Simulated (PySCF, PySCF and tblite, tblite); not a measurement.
# C5H8AsO2−: a path driven as ring inversion, and NMR exchange

How fast is ring inversion in C5H8AsO2− (`O=C([O-])[C@@H]1CCC[AsH]1`), and when do the exchanging lines merge?

Programs: PySCF 2.14.0 with density-fitted response routines of our own, and tblite 0.8.0. All values are computed, except where a source is named. Atoms count from 0 throughout.

### Step 1. The starting structure

16 atoms, charge -1, multiplicity 1; geometry from: force field or distance geometry start.

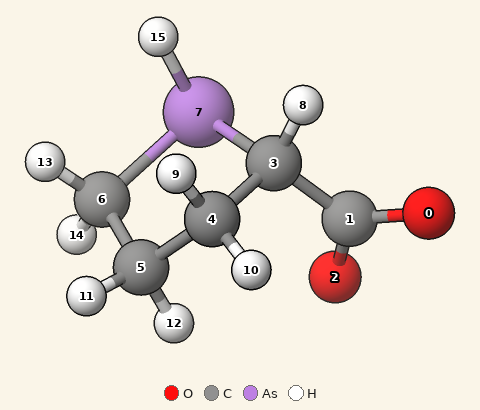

The starting geometry (oxygen red, carbon grey, arsenic purple, hydrogen white), atoms numbered.

### Step 2. GFN2-xTB relaxation, start minimum

The job: settings as JSON, then the geometry in Å.

```
{"job": {"xc": "GFN2-xTB", "basis": "xTB", "kind": "relax"}, "charge": -1, "multiplicity": 1}
O      3.232300     0.389700     0.296500
C      2.004900     0.729600     0.254300
O      1.672500     1.998000    -0.160000
C      0.949000    -0.264400     0.628800
C      0.280800    -0.872800    -0.593200
C     -0.846200     0.052700    -1.062600
C     -1.663800     0.475000     0.147700
As    -0.454700     0.598800     1.710000
H      1.414100    -1.086300     1.244800
H     -0.159800    -1.859300    -0.328400
H      1.011300    -1.036000    -1.423300
H     -1.488500    -0.464400    -1.803900
H     -0.409900     0.956500    -1.531600
H     -2.442800    -0.289400     0.357400
H     -2.154800     1.461400    -0.029500
H     -0.952100    -0.780200     2.281500
```

Command:

```
OMP_NUM_THREADS=1 python ens_run.py task.json out
```

One launch serves the whole session.

What it wrote:

```text
step      E/eV     max force
  0    -693.83455    5.685
  1    -694.38549    0.954
  2    -694.41244    0.753
  3    -694.44821    0.925
  4    -694.45959    0.485
  5    -694.46853    0.427
  6    -694.49237    0.358
  7    -694.50370    0.354
  8    -694.52597    0.525
  9    -694.53996    0.474
 10    -694.55551    0.367
 11    -694.57018    0.407
 12    -694.58509    0.389
 13    -694.60175    0.378
 14    -694.61927    0.317
 15    -694.63272    0.224
 16    -694.64072    0.209
 17    -694.64513    0.229
 18    -694.64900    0.263
 19    -694.65471    0.265
 20    -694.66346    0.244
 21    -694.66915    0.158
 22    -694.67216    0.161
 23    -694.67610    0.183
 24    -694.68098    0.209
 25    -694.68774    0.199
 26    -694.69406    0.161
 27    -694.69835    0.157
 28    -694.70172    0.187
 29    -694.70377    0.294
 30    -694.70779    0.170
 31    -694.71082    0.116
 32    -694.71430    0.124
 33    -694.71622    0.129
 34    -694.71867    0.226
 35    -694.72056    0.185
 36    -694.72233    0.097
 37    -694.72352    0.073
 38    -694.72459    0.079
 39    -694.72537    0.068
 40    -694.72604    0.079
 41    -694.72665    0.072
 42    -694.72724    0.077
 43    -694.72788    0.083
 44    -694.72871    0.071
 45    -694.72938    0.064
 46    -694.72987    0.050
 47    -694.73032    0.070
 48    -694.73094    0.081
 49    -694.73194    0.098
 50    -694.73334    0.115
 51    -694.73480    0.101
 52    -694.73597    0.077
 53    -694.73686    0.067
 54    -694.73775    0.077
 55    -694.73865    0.065
 56    -694.73927    0.057
 57    -694.73961    0.046
 58    -694.73989    0.068
 59    -694.74014    0.054
 60    -694.74044    0.030
 61    -694.74061    0.038
 62    -694.74084    0.037
 63    -694.74103    0.038
 64    -694.74120    0.027
 65    -694.74132    0.023
 66    -694.74139    0.020
 67    -694.74145    0.018
 68    -694.74150    0.015
 69    -694.74155    0.016
 70    -694.74160    0.018
 71    -694.74165    0.016
 72    -694.74170    0.014
 73    -694.74173    0.011
 74    -694.74176    0.012
 75    -694.74178    0.012
 76    -694.74179    0.011
 77    -694.74181    0.008
 78    -694.74182    0.007
 79    -694.74182    0.005
 80    -694.74182    0.005
 81    -694.74183    0.003
 82    -694.74183    0.003
 83    -694.74183    0.003
```

Gain 0.907 eV; displacement 0.37 Å root mean square.

### Step 3. Relaxed scan, ring torsion 0 driven

The job: settings as JSON, then the geometry in Å.

```
{"job": {"xc": "GFN2-xTB", "basis": "xTB", "coordinate": [["t", [7, 3, 4, 5], 1.0]], "kind": "drive"}, "charge": -1, "multiplicity": 1}
O      2.817811     0.680085    -0.487836
C      1.806588     0.860825     0.189978
O      1.304521     1.956588     0.550652
C      0.976677    -0.368196     0.673680
C      0.265844    -1.021340    -0.503581
C     -0.701286     0.018011    -1.055427
C     -1.547931     0.558758     0.095090
As    -0.409680     0.536468     1.727063
H      1.606958    -1.091028     1.207885
H     -0.292102    -1.909822    -0.172525
H      0.987084    -1.328637    -1.268454
H     -1.325079    -0.397861    -1.857593
H     -0.110356     0.833791    -1.476377
H     -2.434004    -0.064313     0.257834
H     -1.889243     1.575382    -0.124339
H     -1.063399    -0.829766     2.232539
```

What it wrote:

```text
point  coordinate     E/eV
  0     31.200     -694.67704
  1     16.400     -694.53331
  2      0.800     -694.39774
  3    -14.700     -694.38106
  4    -29.800     -694.35826
  5    -45.500     -694.41927
```

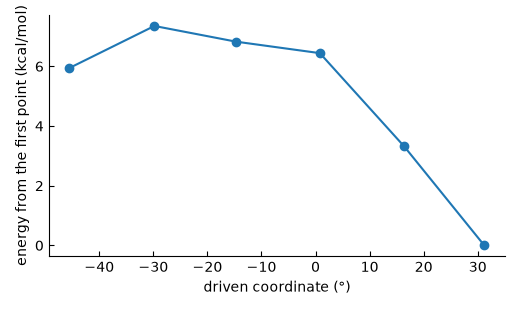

Energy along the scan.

### Step 4. Relaxed scan, ring torsion 0 driven

The job: settings as JSON, then the geometry in Å.

```
{"job": {"xc": "GFN2-xTB", "basis": "xTB", "coordinate": [["t", [7, 3, 4, 5], 1.0]], "kind": "drive"}, "charge": -1, "multiplicity": 1}
O      2.886129     0.707347    -0.319553
C      1.924639     0.774014     0.445699
O      1.576059     1.744877     1.163101
C      0.959314    -0.454326     0.561172
C      0.331999    -0.770306    -0.804297
C     -1.130378    -0.311762    -0.845641
C     -1.324194     0.844375     0.125347
As    -0.387935     0.300869     1.773710
H      1.512819    -1.317783     0.950864
H      0.388709    -1.841008    -1.034130
H      0.913872    -0.246944    -1.570564
H     -1.771308    -1.142668    -0.526414
H     -1.424211    -0.040129    -1.867875
H     -2.386511     1.072701     0.269476
H     -0.825345     1.744368    -0.241203
H     -1.259018    -1.030628     1.863170
```

What it wrote:

```text
point  coordinate     E/eV
  0     -8.200     -694.65842
  1    -20.500     -694.65452
  2    -32.500     -694.63593
  3    -44.300     -694.58871
```

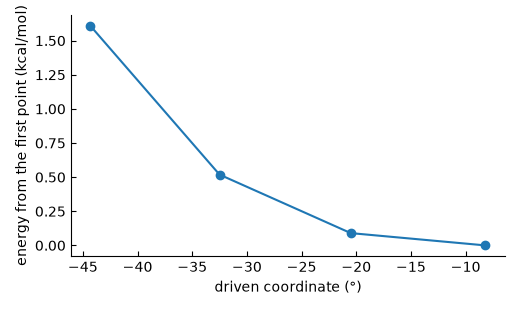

Energy along the scan.

### Step 5. Relaxed scan, ring torsion 0 driven

The job: settings as JSON, then the geometry in Å.

```
{"job": {"xc": "GFN2-xTB", "basis": "xTB", "coordinate": [["t", [7, 3, 4, 5], 1.0]], "kind": "drive"}, "charge": -1, "multiplicity": 1}
O      2.884228     0.706100    -0.322020
C      1.923584     0.773552     0.444219
O      1.576606     1.744852     1.161772
C      0.957117    -0.453957     0.560225
C      0.331533    -0.772148    -0.805425
C     -1.130024    -0.311265    -0.850019
C     -1.323659     0.846765     0.118750
As    -0.391401     0.303908     1.769648
H      1.508855    -1.317638     0.951955
H      0.386983    -1.843590    -1.032093
H      0.915715    -0.251786    -1.571966
H     -1.772939    -1.140725    -0.530809
H     -1.421471    -0.040325    -1.873053
H     -2.385829     1.077716     0.259665
H     -0.822173     1.745099    -0.248198
H     -1.264022    -1.026439     1.858221
```

What it wrote:

```text
point  coordinate     E/eV
  0     -8.100     -694.65854
  1    -20.400     -694.65454
  2    -32.400     -694.63598
  3    -44.300     -694.58870
```

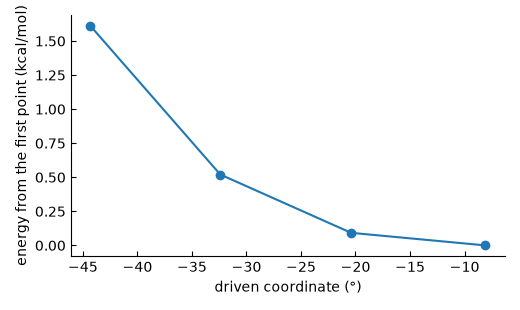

Energy along the scan.

### Step 6. Relaxed scan, ring torsion 0 driven

The job: settings as JSON, then the geometry in Å.

```
{"job": {"xc": "GFN2-xTB", "basis": "xTB", "coordinate": [["t", [7, 3, 4, 5], 1.0]], "kind": "drive"}, "charge": -1, "multiplicity": 1}
O      2.884466     0.702880    -0.322261
C      1.922979     0.772430     0.442729
O      1.576311     1.745034     1.158665
C      0.954973    -0.453779     0.559182
C      0.331100    -0.773546    -0.806861
C     -1.129777    -0.310784    -0.854506
C     -1.323407     0.849086     0.112104
As    -0.394601     0.307586     1.765339
H      1.505196    -1.317424     0.953128
H      0.385502    -1.845458    -1.031613
H      0.917136    -0.255221    -1.573356
H     -1.774302    -1.138868    -0.534941
H     -1.419272    -0.041096    -1.878447
H     -2.385498     1.081767     0.250851
H     -0.820139     1.746159    -0.255510
H     -1.269096    -1.021530     1.854381
```

What it wrote:

```text
point  coordinate     E/eV
  0     -8.100     -694.65854
  1    -20.400     -694.65455
  2    -32.400     -694.63598
  3    -44.300     -694.58870
```

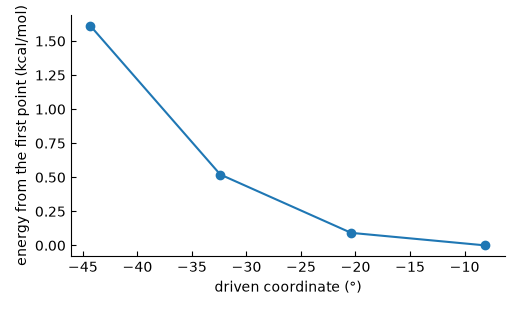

Energy along the scan.

### Step 7. Nudged elastic band, leg 1

The job: settings as JSON, then the geometry in Å.

```
{"job": {"xc": "GFN2-xTB", "basis": "xTB", "kind": "neb"}, "charge": -1, "multiplicity": 1}
O      2.817811     0.680085    -0.487836
C      1.806588     0.860825     0.189978
O      1.304521     1.956588     0.550652
C      0.976677    -0.368196     0.673680
C      0.265844    -1.021340    -0.503581
C     -0.701286     0.018011    -1.055427
C     -1.547931     0.558758     0.095090
As    -0.409680     0.536468     1.727063
H      1.606958    -1.091028     1.207885
H     -0.292102    -1.909822    -0.172525
H      0.987084    -1.328637    -1.268454
H     -1.325079    -0.397861    -1.857593
H     -0.110356     0.833791    -1.476377
H     -2.434004    -0.064313     0.257834
H     -1.889243     1.575382    -0.124339
H     -1.063399    -0.829766     2.232539
```

What it wrote:

```text
image   E - E0 / eV
  0       0.0000
  1       0.1780
  2       0.3899
  3       0.3883
  4       0.3482
  5       0.1259
  6       0.0784
```

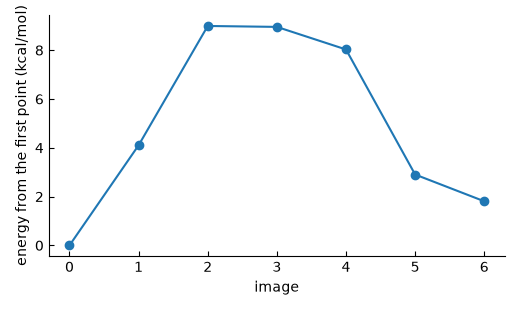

Energy along the band.

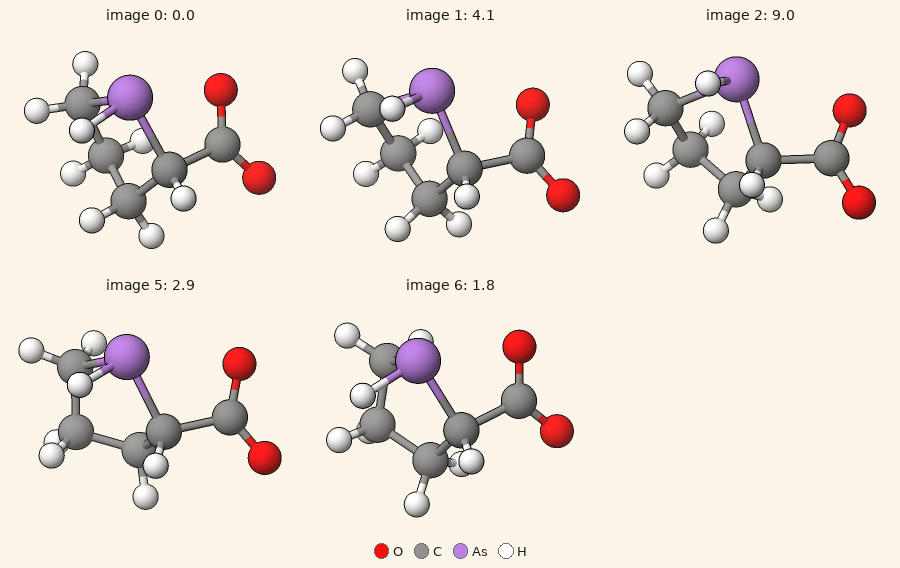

Images along the band, with energies in kcal/mol.

### Step 8. Saddle search, leg 1

The job: settings as JSON, then the geometry in Å.

```
{"job": {"xc": "GFN2-xTB", "basis": "xTB", "kind": "saddle"}, "charge": -1, "multiplicity": 1}
O      3.243069    -0.278026     0.398899
C      2.254377     0.453279     0.501793
O      2.198992     1.699974     0.528448
C      0.847189    -0.237855     0.586760
C      0.357479    -0.619436    -0.821657
C     -1.014617    -0.002086    -1.133747
C     -1.774891     0.239813     0.163084
As    -0.393406     1.099963     1.330892
H      0.907949    -1.135612     1.215949
H      0.308311    -1.709032    -0.914966
H      1.083042    -0.269795    -1.561798
H     -1.579527    -0.643726    -1.823044
H     -0.865191     0.963549    -1.629570
H     -2.107268    -0.706421     0.595690
H     -2.659823     0.860959    -0.011871
H     -0.805684     0.284453     2.575137
```

What it wrote:

```text
step      E/eV     max force
  0    -694.35189   0.0457
  1    -694.35379   0.1602
  2    -694.35313   0.0639
  3    -694.35428   0.0424
  4    -694.35510   0.1064
  5    -694.35464   0.0374
  6    -694.35562   0.0416
  7    -694.35632   0.0530
  8    -694.35684   0.0633
  9    -694.35736   0.0716
 10    -694.35794   0.0735
 11    -694.35907   0.0635
 12    -694.36084   0.0979
 13    -694.36261   0.1226
 14    -694.36420   0.1227
 15    -694.36591   0.1377
 16    -694.36762   0.1255
 17    -694.36915   0.2404
 18    -694.36849   0.0807
 19    -694.36950   0.0959
 20    -694.37020   0.1028
 21    -694.37059   0.0769
 22    -694.37026   0.1338
 23    -694.37064   0.0467
 24    -694.37046   0.0518
 25    -694.36994   0.0550
 26    -694.36928   0.0398
 27    -694.36760   0.0783
 28    -694.36879   0.0287
 29    -694.36784   0.0281
 30    -694.36586   0.0421
 31    -694.36311   0.0222
 32    -694.35935   0.0452
 33    -694.35616   0.0493
 34    -694.35356   0.0539
 35    -694.35155   0.0510
 36    -694.34983   0.0554
 37    -694.34869   0.0969
 38    -694.34921   0.1006
 39    -694.34942   0.0209
 40    -694.34928   0.0313
 41    -694.34935   0.0000
lowest wavenumbers (cm-1): -84.4 53.3 108.5 141.7 239.0 280.4
```

Point group C1; 1 imaginary mode, 84i cm⁻¹, carried by C5, H12, C4, H11. Steps downhill from it reached both ends.

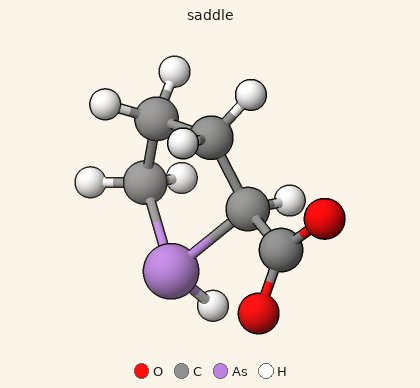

The saddle point.

### Step 9. Shieldings, start: PBE0/pcSseg-1

The job: settings as JSON, then the geometry in Å.

```
{"job": {"kind": "nmr", "xc": "PBE0", "basis": "pcSseg-1", "pop": false}, "charge": -1, "multiplicity": 1}
O      2.817811     0.680085    -0.487836
C      1.806588     0.860825     0.189978
O      1.304521     1.956588     0.550652
C      0.976677    -0.368196     0.673680
C      0.265844    -1.021340    -0.503581
C     -0.701286     0.018011    -1.055427
C     -1.547931     0.558758     0.095090
As    -0.409680     0.536468     1.727063
H      1.606958    -1.091028     1.207885
H     -0.292102    -1.909822    -0.172525
H      0.987084    -1.328637    -1.268454
H     -1.325079    -0.397861    -1.857593
H     -0.110356     0.833791    -1.476377
H     -2.434004    -0.064313     0.257834
H     -1.889243     1.575382    -0.124339
H     -1.063399    -0.829766     2.232539
```

What it wrote:

```text
coarse grid: 63368 points
cycle   1  E = -2580.5461765294  dE =  3.622e-01  |g| = 1.276e+00  |ddm| = 3.845e+00
cycle   2  E = -2579.8928972663  dE =  6.533e-01  |g| = 2.103e+00  |ddm| = 4.897e+00
cycle   3  E = -2580.7746957780  dE = -8.818e-01  |g| = 3.378e-01  |ddm| = 4.329e+00
cycle   4  E = -2580.7934455966  dE = -1.875e-02  |g| = 1.723e-01  |ddm| = 4.851e-01
cycle   5  E = -2580.7981175483  dE = -4.672e-03  |g| = 8.275e-02  |ddm| = 2.139e-01
cycle   6  E = -2580.7993448358  dE = -1.227e-03  |g| = 2.149e-02  |ddm| = 8.800e-02
cycle   7  E = -2580.7994456901  dE = -1.009e-04  |g| = 5.338e-03  |ddm| = 2.389e-02
cycle   8  E = -2580.7994523131  dE = -6.623e-06  |g| = 1.428e-03  |ddm| = 6.621e-03
final grid: 134512 points
cycle   9  E = -2580.7993708234  dE = -5.762e-08  |g| = 1.865e-03  |ddm| = 5.781e-03
cycle  10  E = -2580.7993700419  dE =  7.815e-07  |g| = 2.704e-03  |ddm| = 4.794e-03
cycle  11  E = -2580.7993715167  dE = -1.475e-06  |g| = 5.720e-04  |ddm| = 2.743e-03
cycle  12  E = -2580.7993715773  dE = -6.063e-08  |g| = 5.505e-05  |ddm| = 5.324e-04
cycle  13  E = -2580.7993715779  dE = -5.548e-10  |g| = 2.147e-05  |ddm| = 7.149e-05
converged SCF energy = -2580.7993715779

GIAO shielding tensors (ppm)
atom      isotropic    diamagn.    paramagn.     s11        s22        s33       span
  0 O        2.719     404.544    -401.826   -209.095    -68.990    286.240    495.335
  1 C       10.715     244.654    -233.939    -76.404     35.857     72.690    149.094
  2 O      -56.889     407.028    -463.916   -291.903    -49.505    170.742    462.645
  3 C      124.916     250.219    -125.303     92.659    122.969    159.118     66.459
  4 C      145.201     245.887    -100.686    125.125    148.647    161.832     36.708
  5 C      157.715     246.660     -88.946    132.339    167.517    173.288     40.948
  6 C      165.054     245.755     -80.701    136.080    171.939    187.143     51.062
  7 As    1550.394    2872.043   -1321.648   1380.366   1616.704   1654.114    273.748
  8 H       28.492      32.034      -3.542     25.599     26.525     33.352      7.753
  9 H       30.347      31.359      -1.012     26.517     27.041     37.482     10.965
 10 H       29.313      30.556      -1.243     24.567     26.742     36.631     12.064
 11 H       30.136      30.185      -0.049     24.359     28.287     37.763     13.404
 12 H       29.725      30.483      -0.758     25.996     27.154     36.025     10.029
 13 H       30.089      30.242      -0.152     24.456     27.624     38.188     13.732
 14 H       30.180      29.476       0.704     24.647     27.913     37.980     13.333
 15 H       28.148      29.894      -1.746     22.090     22.868     39.486     17.397
```

Wall time 35 s (1 thread of Arm Neoverse V1, shared host); peak memory 0.84 GiB.

This run: HOMO -1.50 eV, LUMO 4.64 eV.

### Step 10. Shieldings, saddle of leg 1: PBE0/pcSseg-1

The job: settings as JSON, then the geometry in Å.

```
{"job": {"kind": "nmr", "xc": "PBE0", "basis": "pcSseg-1", "pop": false}, "charge": -1, "multiplicity": 1}
O      3.206027    -0.464475     0.255550
C      2.299756     0.226870     0.723407
O      2.390094     1.266174     1.419710
C      0.816544    -0.197997     0.474493
C      0.412011    -0.394249    -0.982637
C     -1.119792    -0.245233    -1.130536
C     -1.749171     0.294909     0.162203
As    -0.280833     1.296991     1.115432
H      0.607294    -1.115720     1.042817
H      0.753808    -1.363298    -1.357124
H      0.910484     0.374781    -1.582595
H     -1.574792    -1.207256    -1.395277
H     -1.335088     0.441728    -1.956277
H     -2.075789    -0.538444     0.790130
H     -2.634781     0.894407    -0.066072
H     -0.625772     0.730813     2.486777
```

What it wrote:

```text
coarse grid: 63368 points
cycle   1  E = -2580.5350911321  dE =  3.048e-01  |g| = 1.279e+00  |ddm| = 3.857e+00
cycle   2  E = -2579.8476222746  dE =  6.875e-01  |g| = 2.119e+00  |ddm| = 4.733e+00
cycle   3  E = -2580.7599280279  dE = -9.123e-01  |g| = 3.515e-01  |ddm| = 4.260e+00
cycle   4  E = -2580.7820517242  dE = -2.212e-02  |g| = 1.537e-01  |ddm| = 5.160e-01
cycle   5  E = -2580.7868712681  dE = -4.820e-03  |g| = 6.273e-02  |ddm| = 2.075e-01
cycle   6  E = -2580.7876416994  dE = -7.704e-04  |g| = 2.941e-02  |ddm| = 8.335e-02
cycle   7  E = -2580.7877962785  dE = -1.546e-04  |g| = 6.637e-03  |ddm| = 2.810e-02
cycle   8  E = -2580.7878058678  dE = -9.589e-06  |g| = 1.584e-03  |ddm| = 8.419e-03
final grid: 134512 points
cycle   9  E = -2580.7878687925  dE =  2.234e-07  |g| = 2.058e-03  |ddm| = 4.743e-03
cycle  10  E = -2580.7878678579  dE =  9.346e-07  |g| = 2.959e-03  |ddm| = 5.053e-03
cycle  11  E = -2580.7878696912  dE = -1.833e-06  |g| = 4.414e-04  |ddm| = 2.825e-03
cycle  12  E = -2580.7878697280  dE = -3.678e-08  |g| = 7.212e-05  |ddm| = 4.686e-04
cycle  13  E = -2580.7878697289  dE = -8.999e-10  |g| = 1.899e-05  |ddm| = 7.057e-05
converged SCF energy = -2580.7878697289

GIAO shielding tensors (ppm)
atom      isotropic    diamagn.    paramagn.     s11        s22        s33       span
  0 O        5.492     404.751    -399.259   -221.185    -47.024    284.685    505.870
  1 C       11.597     241.377    -229.780    -73.782     42.966     65.608    139.390
  2 O      -60.414     406.502    -466.917   -249.144    -40.621    108.522    357.665
  3 C      119.822     248.486    -128.664     41.979    141.117    176.369    134.390
  4 C      153.710     244.954     -91.244    127.075    165.638    168.418     41.342
  5 C      154.759     245.993     -91.234    118.397    171.472    174.407     56.011
  6 C      166.401     247.188     -80.787    134.632    175.991    188.580     53.948
  7 As    1559.613    2874.198   -1314.585   1428.834   1614.261   1635.743    206.909
  8 H       27.621      32.146      -4.525     24.131     26.886     31.846      7.715
  9 H       29.887      30.831      -0.944     25.081     28.134     36.445     11.364
 10 H       29.710      30.809      -1.099     25.757     28.671     34.702      8.945
 11 H       29.810      30.259      -0.449     23.576     28.596     37.259     13.684
 12 H       29.780      30.383      -0.602     24.736     28.494     36.111     11.375
 13 H       29.721      31.251      -1.530     24.082     28.128     36.954     12.872
 14 H       31.105      30.493       0.612     25.672     28.922     38.720     13.049
 15 H       28.017      30.975      -2.958     22.403     23.322     38.328     15.925
```

Run time: 42 s. Hardware: 1 thread of Arm Neoverse V1, shared host; peak memory 1 GiB.

In short: HOMO -1.34 eV, LUMO 4.06 eV.

Orbitals, density, ELF and potential are computed afterwards from the orbital file.

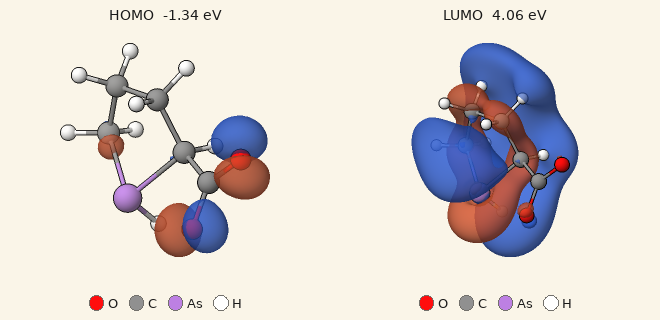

Frontier orbitals at PBE0/pcSseg-1; each surface holds 70 % of the orbital's density, blue and red mark the sign.

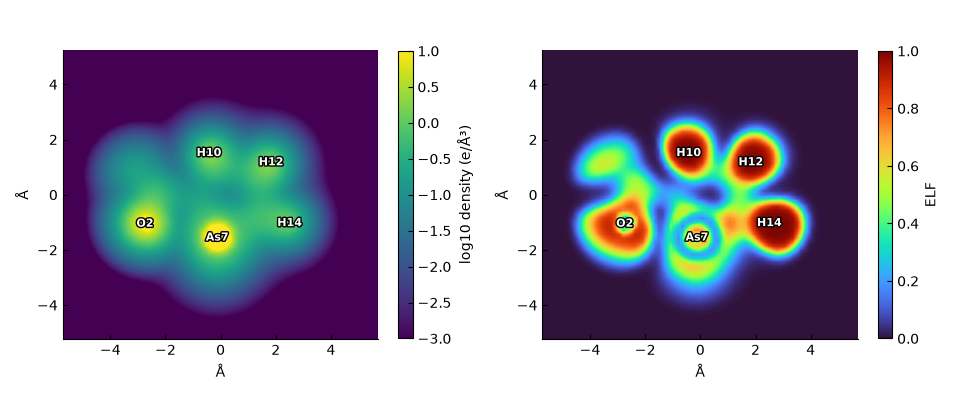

Density (left) and ELF (right) in a plane through or near 5 of the atoms.

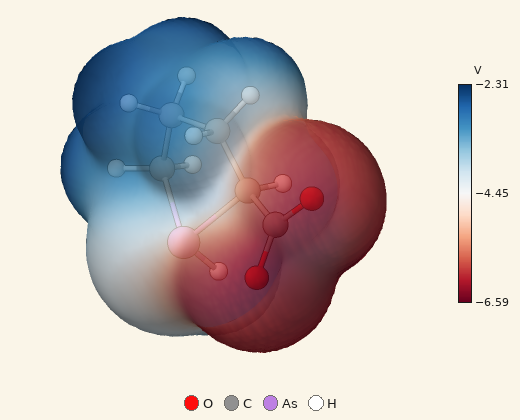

Electrostatic potential on the surface of density 0.002 e/bohr³; red is low, blue high. It runs from -6.59 V near O0 to -2.31 V near H11.

(Part 1 of 2 ends here.)
